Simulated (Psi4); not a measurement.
# C2H6 (SMILES CC) at wB97X/def2-SVPD

What is the vertical ionisation energy of C2H6 at wB97X/def2-SVPD? 

The calculation is run with Psi4 1.11.

2 further runs of the same task are left out: 2 set aside as unsound or not needed. Runs told in other sessions of the task aren't counted.

### 1 Starting point

C2H6 has 8 atoms, charge 0, and is taken as a singlet. As SMILES, `CC`. The coordinates come from a PBE0-D4/def2-TZVP relaxation.

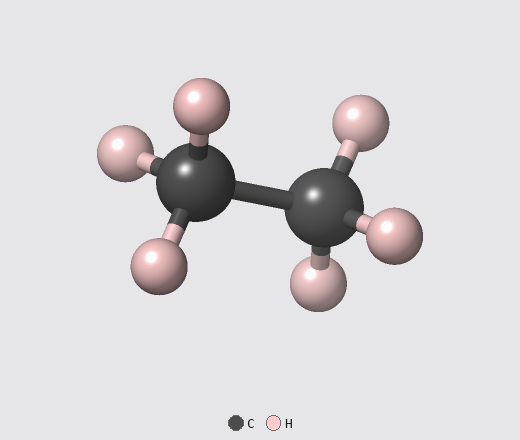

Viewed from a chosen angle; carbon dark grey, hydrogen pink.

### 2 Energy and gradient at wB97X/def2-SVPD

run.py reads:

```python
import psi4

psi4.set_memory('1600 MB')
psi4.set_num_threads(1)
psi4.core.set_output_file('psi4.out', False)

m = psi4.geometry("""
C
C 1 1.518593
H 1 1.092691 2 111.40401
H 1 1.092645 3 107.4662 2 -122.30675
H 1 1.092662 4 107.46822 3 115.39684
H 2 1.092655 1 111.40719 4 -60.00312
H 2 1.092634 6 107.46876 1 122.30571
H 2 1.092613 7 107.47054 6 -115.39118
symmetry c1
no_reorient
no_com
""")

psi4.set_options(dict(puream=True, e_convergence=1e-09, d_convergence=1e-08, scf_type='pk', dft_radial_points=99, dft_spherical_points=590))

energy_value, wavefunction = psi4.gradient('wb97x/def2-SVPD', return_wfn=True)
psi4.oeprop(wavefunction, 'WIBERG_LOWDIN_INDICES', 'QUADRUPOLE', 'LOWDIN_CHARGES')
print('gradient / Eh bohr^-1')
print(energy_value.np.round(6))
print(f'energy = {wavefunction.energy():.10f} Eh')
```

Command:

```bash
$ python run.py
```

psi4.out:

```text
[...]
  Running in c1 symmetry.
[...]
  Nuclear repulsion =   42.328531677924381
[...]
  Multiplicity = 1
[...]
  Nalpha       = 9
  Nbeta        = 9
[...]
    Number of basis functions: 88
[...]
   @RKS iter   1:   -79.61988593662244   -4.10613e-01   5.48796e-03 DIIS/ADIIS
[...]
   @RKS iter   9:   -79.74808951762446   -1.79057e-12   8.02920e-09 DIIS
[...]
    Orbital Energies [Eh]
    ---------------------
    Doubly Occupied:
       1A    -10.258675     2A    -10.258582     3A     -0.878315
       4A     -0.732455     5A     -0.546326     6A     -0.546311
       7A     -0.475858     8A     -0.444292     9A     -0.444271
[...]
  @RKS Final Energy:   -79.74808951762446
   => Energetics <=
    Nuclear Repulsion Energy =             42.3285316779243814
    One-Electron Energy =                -189.2906069997732743
    Two-Electron Energy =                  75.9414818515486729
    DFT Exchange-Correlation Energy =      -8.7274960473242498
    Empirical Dispersion Energy =           0.0000000000000000
    VV10 Nonlocal Energy =                  0.0000000000000000
    Total Energy =                        -79.7480895176244644
[...]
  -Total Gradient:
     Atom            X                  Y                   Z
    ------   -----------------  -----------------  -----------------
       1        0.000024890975    -0.000034375160    -0.001884030561
       2       -0.000012671597     0.000034835418     0.001902344714
       3        0.000004179006    -0.004302769819     0.001672063331
       4       -0.003751144279     0.002169788627     0.001671777413
       5        0.003739298174     0.002160782027     0.001683593198
       6        0.000004810727     0.004328737855    -0.001675511460
       7        0.003754938341    -0.002171212014    -0.001679562790
       8       -0.003764300379    -0.002185778812    -0.001690692018
[...]
 Multipole Moments:
 ------------------------------------------------------------------------------------
     Multipole            Electronic (a.u.)      Nuclear  (a.u.)        Total (a.u.)
 ------------------------------------------------------------------------------------
 L = 1.  Multiply by 2.5417464519 to convert [e a0] to [Debye]
 Dipole X            :          0.0000164            0.0000000            0.0000164
 Dipole Y            :         -0.0000046           -0.0000004           -0.0000051
 Dipole Z            :          0.0000189           -0.0000002            0.0000187
 Magnitude           :                                                    0.0000254
 L = 2.  Multiply by 1.3450342976 to convert [e a0^2] to [Debye ang]
 Quadrupole XX       :        -22.1708353           11.0863752          -11.0844601
 Quadrupole XY       :          0.0002524           -0.0003760           -0.0001237
[...]
```

The script printed:

```text
gradient / Eh bohr^-1
[[ 2.500e-05 -3.400e-05 -1.884e-03]
 [-1.300e-05  3.500e-05  1.902e-03]
 [ 4.000e-06 -4.303e-03  1.672e-03]
 [-3.751e-03  2.170e-03  1.672e-03]
 [ 3.739e-03  2.161e-03  1.684e-03]
 [ 5.000e-06  4.329e-03 -1.676e-03]
 [ 3.755e-03 -2.171e-03 -1.680e-03]
 [-3.764e-03 -2.186e-03 -1.691e-03]]
energy = -79.7480895176 Eh
```

Run time: 22 s. Hardware: 1 thread of AMD EPYC 7B13 (Zen 3), shared host; peak memory 0.98 GiB.

### 3 The doublet cation: the energy at U-wB97X/def2-SVPD

job.inp reads:

```
memory 1.6 GB

molecule molecule1 {
  1 2
  C     -0.61756250     0.24982179    -1.27084082
  C      0.61756250    -0.24982179     1.27084082
  H      0.13322569    -1.00079896    -2.73235500
  H     -2.65903363    -0.04856596    -1.18863773
  H     -0.29971056     2.19246025    -1.89426147
  H     -0.13303672     1.00079896     2.73235500
  H      2.65903363     0.04837699     1.18844876
  H      0.29952159    -2.19227128     1.89445044
  units au
  symmetry c1
  no_reorient
  no_com
}

set reference uks
set puream true
set e_convergence 1e-09
set d_convergence 1e-08
set scf_type pk
set dft_radial_points 99
set dft_spherical_points 590
set maxiter 100

e_tot, wfn = energy('wb97x/def2-SVPD', return_wfn=True)
```

Command:

```bash
$ psi4 -n 1 job.inp job.out
```

job.out:

```text
[...]
  Running in c1 symmetry.
[...]
  Nuclear repulsion =   42.328529514995367
[...]
  Multiplicity = 2
[...]
  Nalpha       = 9
  Nbeta        = 8
[...]
    Number of basis functions: 88
[...]
   @UKS iter   1:   -79.23814012175917   -2.88681e-02   3.33855e-03 DIIS/ADIIS
[...]
   @UKS iter  27:   -79.29125331685199   -2.24063e-10   6.72072e-09 DIIS
[...]
   @S^2 Observed:                7.539355600E-01
[...]
    Orbital Energies [Eh]
    ---------------------
    Alpha Occupied:
       1A    -10.564303     2A    -10.564211     3A     -1.183870
       4A     -1.040884     5A     -0.863397     6A     -0.834713
       7A     -0.777395     8A     -0.762280     9A     -0.732551
    Alpha Virtual:
      10A     -0.092103    11A     -0.050648    12A     -0.023810
      13A     -0.013544    14A     -0.010924    15A     -0.009364
      16A      0.035412    17A      0.046490    18A      0.049506
      19A      0.055776    20A      0.058356    21A      0.062850
      22A      0.132189    23A      0.132930    24A      0.160775
      25A      0.178737    26A      0.214199    27A      0.224175
[...]
  @UKS Final Energy:   -79.29125331685199
   => Energetics <=
    Nuclear Repulsion Energy =             42.3285295149953669
    One-Electron Energy =                -183.9384971954423804
    Two-Electron Energy =                  70.8646925699673602
    DFT Exchange-Correlation Energy =      -8.5459782063723271
    Empirical Dispersion Energy =           0.0000000000000000
    VV10 Nonlocal Energy =                  0.0000000000000000
    Total Energy =                        -79.2912533168519928
  UHF NO Occupations:
  HONO-2 :    7  A 1.9997397
  HONO-1 :    8  A 1.9987041
[...]
 Multipole Moments:
 ------------------------------------------------------------------------------------
     Multipole            Electronic (a.u.)      Nuclear  (a.u.)        Total (a.u.)
 ------------------------------------------------------------------------------------
 L = 1.  Multiply by 2.5417464519 to convert [e a0] to [Debye]
 Dipole X            :          0.0000197            0.0000000            0.0000197
 Dipole Y            :          0.0000033            0.0000000            0.0000033
 Dipole Z            :         -0.0000057            0.0000000           -0.0000057
 Magnitude           :                                                    0.0000207
[...]
```

It took 63 s on 1 thread of AMD EPYC 7B13 (Zen 3), shared host; peak memory 0.97 GiB.

### 4 Results

At wB97X/def2-SVPD:

| quantity | value |
| --- | --- |
| singlet C2H6: total energy | -79.74809 Eh |
| singlet C2H6: dipole moment | 0.00 D |
| singlet C2H6: HOMO energy | -12.09 eV |
| singlet C2H6: LUMO energy | 2.78 eV |
| singlet C2H6: HOMO–LUMO gap | 14.87 eV |
| singlet C2H6: largest force on an atom | 0.240 eV/Å |
| doublet cation: total energy | -79.29125 Eh |
| doublet cation: HOMO energy (highest over α and β) | -19.54 eV |
| doublet cation: LUMO energy (lowest over α and β) | -12.78 eV |
| doublet cation: ⟨S²⟩ | 0.754 |
| vertical ionisation energy (to the doublet cation) | 12.431 eV |

What this shows: The vertical ionisation energy comes to 12.43 eV (287 kcal/mol). The negative HOMO energy of the first species, 12.09 eV, lies 0.34 eV below that difference.
